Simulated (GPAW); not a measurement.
# A Ge chain with one atom pushed 0.7 Å aside at constant bond length: converging a transmission, part 2 of 4

How do the numerical settings move the conductance of a Ge chain with one atom pushed 0.7 Å aside at constant bond length?

GPAW 26.7.0; GPAW LCAO, PAW setups; Landauer transmission from Green's functions with principal layers (ASE), zero bias.

So far, transmission at the Fermi level (one spin): step 2 (base settings) 2.89; step 3 (varying the width of the vacuum box) 2.87; step 4 (varying the width of the vacuum box, box 6 Å) 2.88.

## Step 6: Varying the width of the vacuum box, box 11 × 11 Å

The cell differs from the one that the last finished run ended in (a 7.500 → 11.000 Å, b 7.500 → 11.000 Å).

Contents of run.py:

```python
import json
import numpy as np
from ase import Atoms
from ase.transport.calculators import TransportCalculator
from gpaw import GPAW, FermiDirac
from gpaw.lcao.tools import get_lcao_hamiltonian
from scipy.linalg import eigh

# The junction with lead layers at both ends, along the third cell vector
device = Atoms(
    ['Ge', 'Ge', 'Ge', 'Ge', 'Ge', 'Ge', 'Ge', 'Ge', 'Ge', 'Ge', 'Ge'],
    positions=[
        [5.50000, 5.50000, 1.17500],
        [5.50000, 5.50000, 3.52500],
        [5.50000, 5.50000, 5.87500],
        [5.50000, 5.50000, 8.22500],
        [5.50000, 5.50000, 10.57500],
        [6.20000, 5.50000, 12.81832],
        [5.50000, 5.50000, 15.06165],
        [5.50000, 5.50000, 17.41165],
        [5.50000, 5.50000, 19.76165],
        [5.50000, 5.50000, 22.11165],
        [5.50000, 5.50000, 24.46165]],
    cell=[[11.0, 0.0, 0.0], [0.0, 11.0, 0.0], [0.0, 0.0, 25.63665]],
    pbc=True)

# One principal layer of the lead: the first 3 atoms of the device
lead = Atoms(
    ['Ge', 'Ge', 'Ge'],
    positions=[
        [5.50000, 5.50000, 1.17500],
        [5.50000, 5.50000, 3.52500],
        [5.50000, 5.50000, 5.87500]],
    cell=[[11.0, 0.0, 0.0], [0.0, 11.0, 0.0], [0.0, 0.0, 7.05]],
    pbc=True)

settings = dict(mode='lcao', basis='dzp', xc='LDA', h=0.2,
                occupations=FermiDirac(0.1), maxiter=250,
                mixer=dict(beta=0.1, nmaxold=8, weight=100.0),
                convergence=dict(density=0.0001))
energies = np.arange(-2, 2 + 1e-9, 0.05)
eta = 0.0001
n1, n2 = 1, 1
# k and -k transmit alike, so half of the mesh across the current serves
mesh = [(i, j) for i in range(n1) for j in range(n2) if (i, j) <= (-i % n1, -j % n2)]
weights = np.array([1 if (i, j) == (-i % n1, -j % n2) else 2 for i, j in mesh]) / (n1 * n2)

# [... helper functions left out ...]
fermi_lead = ground_state(lead, (1, 1, 16), 'lead.txt')
fermi_device = ground_state(device, (1, 1, 3), 'device.txt')
# [... loop over the mesh left out, but for ...]
        # Shift the lead onto the potential of the device's first layer
        shift = ((H[:, 0, 0] - H0[:, 0, 0]) / S0[0, 0]).real.mean()
# [...]
kT = 8.617333e-5 * 500
bias = [0.1, 0.2, 0.5, 1.0, 1.5, 2.0]
# [... integrals and printing left out ...]
```

On the command line:

```sh
$ OMP_NUM_THREADS=1 OPENBLAS_NUM_THREADS=2 python run.py
```

Output:

```text
basis functions: device 143, principal layer 39
Fermi level: lead -4.1730 eV, device -4.1404 eV; lead shifted by -0.0144 eV
largest coupling past the next layer 9.55e-06 eV, largest misfit of the first layer 0.012 eV
  E-E_F (eV)   T (one spin)  [channel counts left out]
    -2.000    9.0716e-01
    -1.950    8.9966e-01
    -1.900    8.9119e-01
[...]
1.950    2.9552e+00
     2.000    2.9529e+00
conductance at 500 K: 2.8905 G0 a cell; thermopower -0.5274 uV/K
current from the zero-bias T(E) at 0.1 V: 22.395 uA
current from the zero-bias T(E) at 0.2 V: 44.786 uA
current from the zero-bias T(E) at 0.5 V: 111.89 uA
current from the zero-bias T(E) at 1.0 V: 223.17 uA
current from the zero-bias T(E) at 1.5 V: 332.84 uA
current from the zero-bias T(E) at 2.0 V: 437.33 uA
```

Wall time 52 s (2 threads of Arm Neoverse N1, shared host); peak memory 1.1 GiB.

One spin. Table of transmission, zone mean by energy, zero at the Fermi level:

| energy (eV) | transmission, zone mean |
| --- | --- |
| -2.000 | 0.907 |
| -1.500 | 0.756 |
| -1.000 | 2.26 |
| -0.500 | 2.78 |
| 0.000 | 2.89 |
| 0.500 | 2.93 |
| 1.000 | 2.96 |
| 1.500 | 2.97 |
| 2.000 | 2.95 |

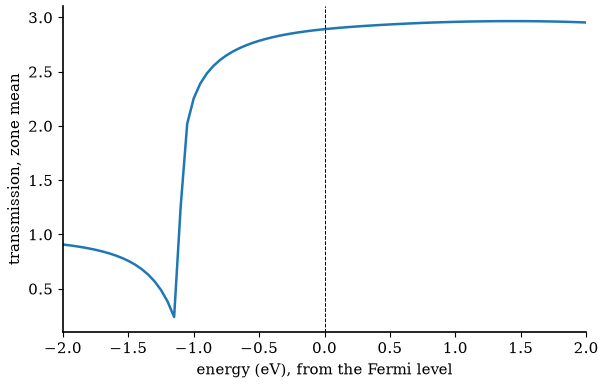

Transmission, zone mean, plotted against energy.

The conductance equals that of the base run to 0.2 %.

## Step 7: Varying the width of the vacuum box, box 13 × 13 Å

The cell differs from the one that the last finished run ended in (a 11.000 → 13.000 Å, b 11.000 → 13.000 Å).

Changes to run.py since step 6:

```diff
@@ -12,14 +12,14 @@
     positions=[
-        [5.50000, 5.50000, 1.17500],
-        [5.50000, 5.50000, 3.52500],
-        [5.50000, 5.50000, 5.87500],
-        [5.50000, 5.50000, 8.22500],
-        [5.50000, 5.50000, 10.57500],
-        [6.20000, 5.50000, 12.81832],
-        [5.50000, 5.50000, 15.06165],
-        [5.50000, 5.50000, 17.41165],
-        [5.50000, 5.50000, 19.76165],
-        [5.50000, 5.50000, 22.11165],
-        [5.50000, 5.50000, 24.46165]],
-    cell=[[11.0, 0.0, 0.0], [0.0, 11.0, 0.0], [0.0, 0.0, 25.63665]],
+        [6.50000, 6.50000, 1.17500],
+        [6.50000, 6.50000, 3.52500],
+        [6.50000, 6.50000, 5.87500],
+        [6.50000, 6.50000, 8.22500],
+        [6.50000, 6.50000, 10.57500],
+        [7.20000, 6.50000, 12.81832],
+        [6.50000, 6.50000, 15.06165],
+        [6.50000, 6.50000, 17.41165],
+        [6.50000, 6.50000, 19.76165],
+        [6.50000, 6.50000, 22.11165],
+        [6.50000, 6.50000, 24.46165]],
+    cell=[[13.0, 0.0, 0.0], [0.0, 13.0, 0.0], [0.0, 0.0, 25.63665]],
     pbc=True)
@@ -30,6 +30,6 @@
     positions=[
-        [5.50000, 5.50000, 1.17500],
-        [5.50000, 5.50000, 3.52500],
-        [5.50000, 5.50000, 5.87500]],
-    cell=[[11.0, 0.0, 0.0], [0.0, 11.0, 0.0], [0.0, 0.0, 7.05]],
+        [6.50000, 6.50000, 1.17500],
+        [6.50000, 6.50000, 3.52500],
+        [6.50000, 6.50000, 5.87500]],
+    cell=[[13.0, 0.0, 0.0], [0.0, 13.0, 0.0], [0.0, 0.0, 7.05]],
     pbc=True)
```

Output:

```text
basis functions: device 143, principal layer 39
Fermi level: lead -4.4058 eV, device -4.3750 eV; lead shifted by -0.0145 eV
largest coupling past the next layer 9.55e-06 eV, largest misfit of the first layer 0.012 eV
  E-E_F (eV)   T (one spin)  [channel counts left out]
    -2.000    9.0722e-01
    -1.950    8.9972e-01
    -1.900    8.9126e-01
[...]
1.950    2.9552e+00
     2.000    2.9529e+00
conductance at 500 K: 2.8905 G0 a cell; thermopower -0.5283 uV/K
current from the zero-bias T(E) at 0.1 V: 22.395 uA
current from the zero-bias T(E) at 0.2 V: 44.785 uA
current from the zero-bias T(E) at 0.5 V: 111.89 uA
current from the zero-bias T(E) at 1.0 V: 223.17 uA
current from the zero-bias T(E) at 1.5 V: 332.83 uA
current from the zero-bias T(E) at 2.0 V: 437.31 uA
```

Wall time 59 s (2 threads); peak memory 1.4 GiB.

The conductance equals that of the base run to 0.2 %.

## Step 8: Convergence in the width of the vacuum box

The runs and the base run on one axis.

This step: convergence of the conductance (GPAW 26.7.0).

Table of conductance by width of the vacuum box:

| width of the vacuum box (Å) | conductance (G₀) |
| --- | --- |
| 5.00 | 2.87 |
| 6.00 | 2.88 |
| 7.50 | 2.89 |
| 9.00 | 2.89 |
| 11.00 | 2.89 |
| 13.00 | 2.89 |

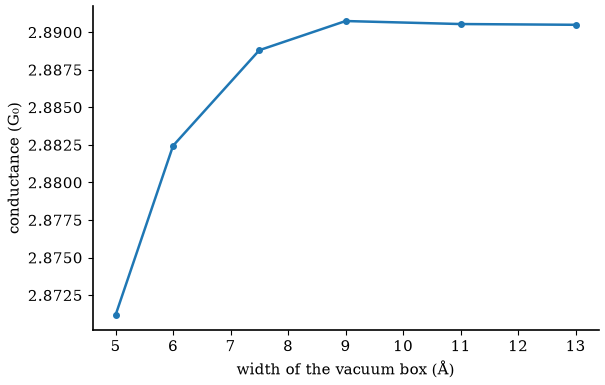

Conductance against width of the vacuum box.

## Step 9: Lead periods between scatterer and principal layer, 7 atoms: buffer = 0

Lead periods next to the scatterer let its potential die away before the semi-infinite lead is joined.

This step: GPAW LCAO, PAW setups; Landauer transmission from Green's functions with principal layers (ASE), zero bias (GPAW 26.7.0).

System of this step: Ge chain with one atom pushed 0.7 Å aside at constant bond length. The cell holds 7 atoms: 7 Ge. Cell: a = 9.000 Å, b = 9.000 Å, c = 16.237 Å, α = 90.0°, β = 90.0°, γ = 90.0°. Regions: left lead, 3 atoms (3 Ge); channel, 1 atom (1 Ge); right lead, 3 atoms (3 Ge). Vacuum lies along a and b. The structure is stacked along c, and the current runs across the ab planes.

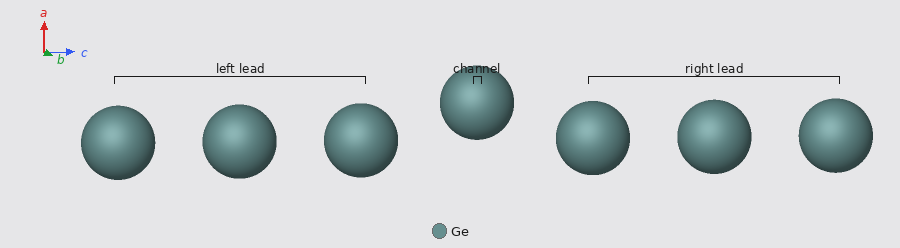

The cell of this step (germanium teal).

Contents of run.py:

```python
import json
import numpy as np
from ase import Atoms
from ase.transport.calculators import TransportCalculator
from gpaw import GPAW, FermiDirac
from gpaw.lcao.tools import get_lcao_hamiltonian
from scipy.linalg import eigh

# The junction with lead layers at both ends, along the third cell vector
device = Atoms(
    ['Ge', 'Ge', 'Ge', 'Ge', 'Ge', 'Ge', 'Ge'],
    positions=[
        [4.50000, 4.50000, 1.17500],
        [4.50000, 4.50000, 3.52500],
        [4.50000, 4.50000, 5.87500],
        [5.20000, 4.50000, 8.11832],
        [4.50000, 4.50000, 10.36165],
        [4.50000, 4.50000, 12.71165],
        [4.50000, 4.50000, 15.06165]],
    cell=[[9.0, 0.0, 0.0], [0.0, 9.0, 0.0], [0.0, 0.0, 16.23665]],
    pbc=True)

# One principal layer of the lead: the first 3 atoms of the device
lead = Atoms(
    ['Ge', 'Ge', 'Ge'],
    positions=[
        [4.50000, 4.50000, 1.17500],
        [4.50000, 4.50000, 3.52500],
        [4.50000, 4.50000, 5.87500]],
    cell=[[9.0, 0.0, 0.0], [0.0, 9.0, 0.0], [0.0, 0.0, 7.05]],
    pbc=True)

settings = dict(mode='lcao', basis='dzp', xc='LDA', h=0.2,
                occupations=FermiDirac(0.1), maxiter=250,
                mixer=dict(beta=0.1, nmaxold=8, weight=100.0),
                convergence=dict(density=0.0001))
energies = np.arange(-2, 2 + 1e-9, 0.05)
eta = 0.0001
n1, n2 = 1, 1
# k and -k transmit alike, so half of the mesh across the current serves
mesh = [(i, j) for i in range(n1) for j in range(n2) if (i, j) <= (-i % n1, -j % n2)]
weights = np.array([1 if (i, j) == (-i % n1, -j % n2) else 2 for i, j in mesh]) / (n1 * n2)

# [... helper functions left out ...]
fermi_lead = ground_state(lead, (1, 1, 16), 'lead.txt')
fermi_device = ground_state(device, (1, 1, 5), 'device.txt')
# [... loop over the mesh left out, but for ...]
        # Shift the lead onto the potential of the device's first layer
        shift = ((H[:, 0, 0] - H0[:, 0, 0]) / S0[0, 0]).real.mean()
# [...]
kT = 8.617333e-5 * 500
bias = [0.1, 0.2, 0.5, 1.0, 1.5, 2.0]
# [... integrals and printing left out ...]
```

Output:

```text
basis functions: device 91, principal layer 39
Fermi level: lead -3.7682 eV, device -3.7194 eV; lead shifted by -0.0208 eV
largest coupling past the next layer 9.55e-06 eV, largest misfit of the first layer 0.833 eV
  E-E_F (eV)   T (one spin)  [channel counts left out]
    -2.000    9.0565e-01
    -1.950    8.9826e-01
    -1.900    8.8992e-01
    -1.850    8.8046e-01
    -1.800    8.6968e-01
    -1.750    8.5731e-01
    -1.700    8.4302e-01
    -1.650    8.2638e-01
    -1.600    8.0687e-01
    -1.550    7.8377e-01
    -1.500    7.5615e-01
    -1.450    7.2277e-01
    -1.400    6.8197e-01
    -1.350    6.3142e-01
    -1.300    5.6794e-01
    -1.250    4.8699e-01
[...]
1.650    2.9656e+00
     1.700    2.9646e+00
     1.750    2.9633e+00
     1.800    2.9619e+00
     1.850    2.9602e+00
     1.900    2.9582e+00
     1.950    2.9560e+00
     2.000    2.9535e+00
conductance at 500 K: 2.8908 G0 a cell; thermopower -0.5376 uV/K
current from the zero-bias T(E) at 0.1 V: 22.398 uA
current from the zero-bias T(E) at 0.2 V: 44.792 uA
current from the zero-bias T(E) at 0.5 V: 111.91 uA
current from the zero-bias T(E) at 1.0 V: 223.26 uA
current from the zero-bias T(E) at 1.5 V: 332.98 uA
current from the zero-bias T(E) at 2.0 V: 437.4 uA
```

Run time: 27 s. Hardware: 2 threads; peak memory 0.58 GiB.

This step gave:

* conductance: 2.891 G₀
* largest misfit of the first principal layer: 0.8329 eV
* shift that aligns the lead: -0.02075 eV
* basis functions of the junction: 91

One spin. Table of transmission, zone mean by energy, zero at the Fermi level:

| energy (eV) | transmission, zone mean |
| --- | --- |
| -2.0000 | 0.906 |
| -1.7500 | 0.857 |
| -1.5000 | 0.756 |
| -1.2500 | 0.487 |
| -1.0000 | 2.24 |
| -0.7500 | 2.65 |
| -0.5000 | 2.79 |
| -0.2500 | 2.85 |
| 0.0000 | 2.89 |
| 0.2500 | 2.92 |
| 0.5000 | 2.94 |
| 0.7500 | 2.95 |
| 1.0000 | 2.96 |
| 1.2500 | 2.97 |
| 1.5000 | 2.97 |
| 1.7500 | 2.96 |
| 2.0000 | 2.95 |

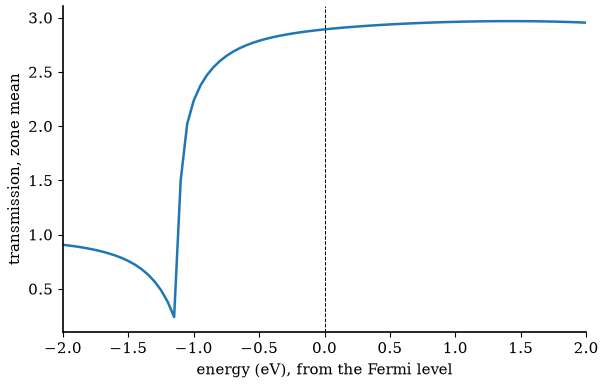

Transmission, zone mean against energy.

Not self-consistent under bias; the bias window is split evenly. The current through one cell, from the zero-bias transmission by bias:

| bias (V) | current through one cell, from the zero-bias transmission (μA) |
| --- | --- |
| 0.100 | 22.4 |
| 0.200 | 44.8 |
| 0.500 | 112 |
| 1.000 | 223 |
| 1.500 | 333 |
| 2.000 | 437 |

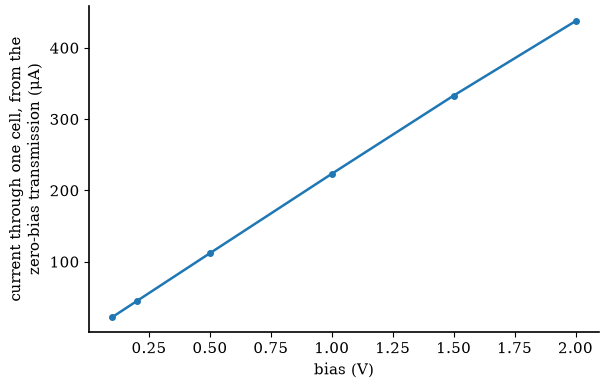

Current through one cell, from the zero-bias transmission against bias.

The conductance equals that of the base run to 0.2 %. Couplings past the next layer reach 9.5e-6 eV, small enough to drop; the matrix elements of the cell's first layer differ from the bulk lead's by up to 0.83 eV. That layer keeps its own values in the calculation, and only beyond it is the lead taken as perfect.

## Step 10: Varying the lead periods between scatterer and principal layer, 9 atoms: buffer = 1

System of this step: Ge chain with one atom pushed 0.7 Å aside at constant bond length. The cell holds 9 atoms: 9 Ge. Cell: a = 9.000 Å, b = 9.000 Å, c = 20.937 Å, α = 90.0°, β = 90.0°, γ = 90.0°. Regions: left lead, 4 atoms (4 Ge); channel, 1 atom (1 Ge); right lead, 4 atoms (4 Ge). Vacuum lies along a and b. The structure is stacked along c, and the current runs across the ab planes.

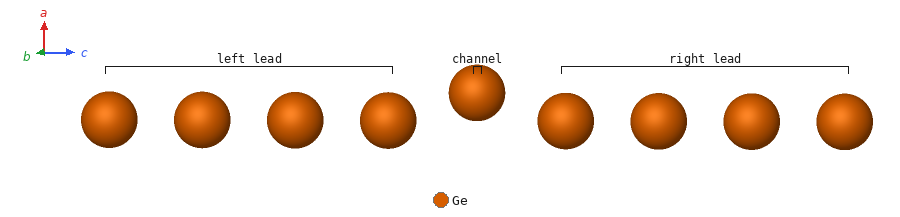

The cell of this step (germanium orange).

Changes to run.py since step 9:

```diff
@@ -10,3 +10,3 @@
 device = Atoms(
-    ['Ge', 'Ge', 'Ge', 'Ge', 'Ge', 'Ge', 'Ge'],
+    ['Ge', 'Ge', 'Ge', 'Ge', 'Ge', 'Ge', 'Ge', 'Ge', 'Ge'],
     positions=[
@@ -15,7 +15,9 @@
         [4.50000, 4.50000, 5.87500],
-        [5.20000, 4.50000, 8.11832],
-        [4.50000, 4.50000, 10.36165],
+        [4.50000, 4.50000, 8.22500],
+        [5.20000, 4.50000, 10.46832],
         [4.50000, 4.50000, 12.71165],
-        [4.50000, 4.50000, 15.06165]],
-    cell=[[9.0, 0.0, 0.0], [0.0, 9.0, 0.0], [0.0, 0.0, 16.23665]],
+        [4.50000, 4.50000, 15.06165],
+        [4.50000, 4.50000, 17.41165],
+        [4.50000, 4.50000, 19.76165]],
+    cell=[[9.0, 0.0, 0.0], [0.0, 9.0, 0.0], [0.0, 0.0, 20.93665]],
     pbc=True)
@@ -45,3 +47,3 @@
 fermi_lead = ground_state(lead, (1, 1, 16), 'lead.txt')
-fermi_device = ground_state(device, (1, 1, 5), 'device.txt')
+fermi_device = ground_state(device, (1, 1, 4), 'device.txt')
 # [... loop over the mesh left out, but for ...]
```

Output:

```text
basis functions: device 117, principal layer 39
Fermi level: lead -3.7682 eV, device -3.7412 eV; lead shifted by 0.0033 eV
largest coupling past the next layer 9.55e-06 eV, largest misfit of the first layer 0.010 eV
  E-E_F (eV)   T (one spin)  [channel counts left out]
    -2.000    9.0495e-01
    -1.950    8.9780e-01
    -1.900    8.8976e-01
    -1.850    8.8067e-01
    -1.800    8.7034e-01
    -1.750    8.5854e-01
    -1.700    8.4496e-01
    -1.650    8.2923e-01
    -1.600    8.1087e-01
    -1.550    7.8926e-01
    -1.500    7.6357e-01
    -1.450    7.3274e-01
    -1.400    6.9533e-01
    -1.350    6.4937e-01
    -1.300    5.9216e-01
    -1.250    5.1992e-01
[...]
1.650    2.9640e+00
     1.700    2.9632e+00
     1.750    2.9622e+00
     1.800    2.9609e+00
     1.850    2.9595e+00
     1.900    2.9578e+00
     1.950    2.9559e+00
     2.000    2.9537e+00
conductance at 500 K: 2.8824 G0 a cell; thermopower -0.6174 uV/K
current from the zero-bias T(E) at 0.1 V: 22.332 uA
current from the zero-bias T(E) at 0.2 V: 44.659 uA
current from the zero-bias T(E) at 0.5 V: 111.56 uA
current from the zero-bias T(E) at 1.0 V: 222.44 uA
current from the zero-bias T(E) at 1.5 V: 331.58 uA
current from the zero-bias T(E) at 2.0 V: 434.65 uA
```

Run time: 34 s. Hardware: 2 threads; peak memory 0.7 GiB.

Numbers from this step:

- conductance: 2.882 G₀
- largest misfit of the first principal layer: 0.01031 eV
- shift that aligns the lead: 0.003335 eV
- basis functions of the junction: 117
- transmission at the Fermi level (one spin): 2.883

One spin. Table of transmission, zone mean by energy, zero at the Fermi level:

| energy (eV) | transmission, zone mean |
| --- | --- |
| -2.0000 | 0.905 |
| -1.7500 | 0.859 |
| -1.5000 | 0.764 |
| -1.2500 | 0.520 |
| -1.0000 | 2.19 |
| -0.7500 | 2.62 |
| -0.5000 | 2.76 |
| -0.2500 | 2.84 |
| 0.0000 | 2.88 |
| 0.2500 | 2.91 |
| 0.5000 | 2.93 |
| 0.7500 | 2.95 |
| 1.0000 | 2.96 |
| 1.2500 | 2.96 |
| 1.5000 | 2.97 |
| 1.7500 | 2.96 |
| 2.0000 | 2.95 |

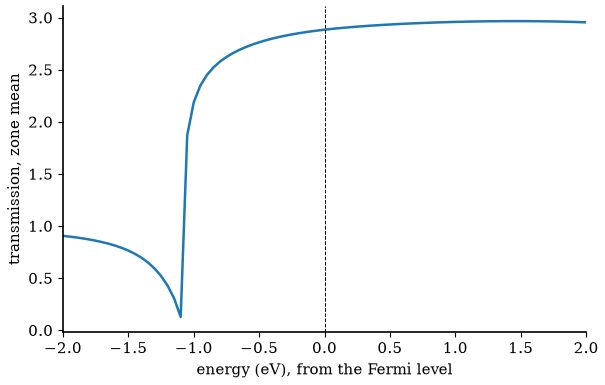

Transmission, zone mean, plotted against energy.

Not self-consistent under bias; the bias window is split evenly. The current through one cell, from the zero-bias transmission by bias:

| bias (V) | current through one cell, from the zero-bias transmission (μA) |
| --- | --- |
| 0.100 | 22.3 |
| 0.200 | 44.7 |
| 0.500 | 112 |
| 1.000 | 222 |
| 1.500 | 332 |
| 2.000 | 435 |

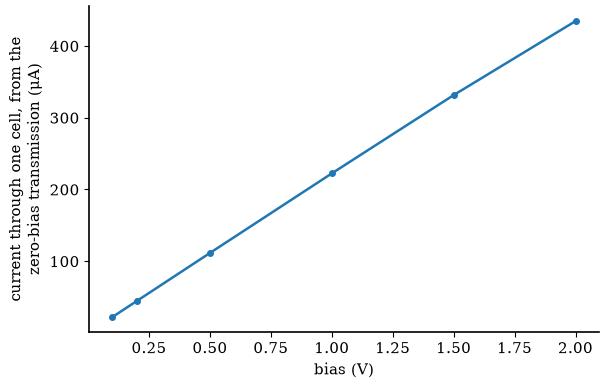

Current through one cell, from the zero-bias transmission, plotted against bias.

The conductance, 2.88 G₀, lies 0.3 % below that of the base run. Couplings past the next layer reach 9.5e-6 eV, small enough to drop; the matrix elements of the cell's first layer differ from the bulk lead's by up to 0.010 eV. That layer keeps its own values in the calculation, and only beyond it is the lead taken as perfect.

(Continued in part 3 of 4.)

[Logs are printed without paths, hosts, clocks, repeated set-up lines and the standing remarks that a program may print on its own settings, such as how far it seeks lower states.]

[Hosts, paths, dates, database ids (printed as entryN), source tags and the programs' standing remarks are cut or masked in the printed files.]
